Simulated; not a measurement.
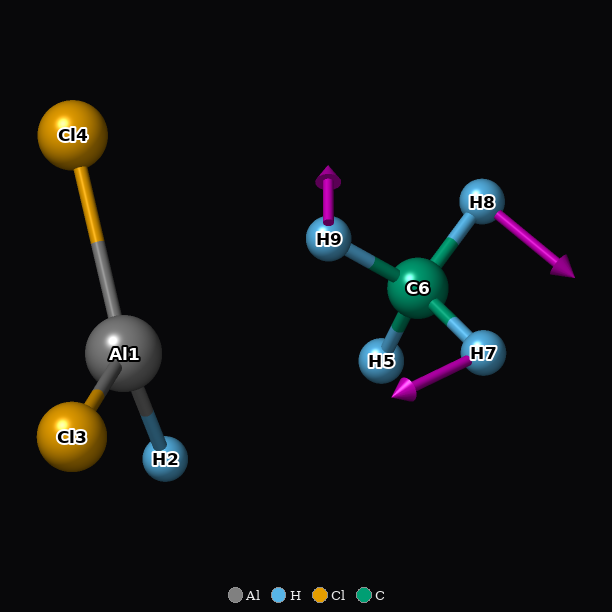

The arrows show one normal mode. Harmonic vibrations computed with RKS PBE0-D4/def2-TZVP at a stationary point of the same level. It is a saddle point of order 1.

> Estimate its harmonic wavenumber.

47i cm⁻¹; it is mode 1 of 21 counted from the lowest.

Timing: a run of the PBE0-D4/def2-TZVP vibrational analysis behind this (9 atoms in its input) needed 92 s of wall time on 4 threads of Arm Neoverse V1. The host was shared, so the time is rough. The program was a development build.
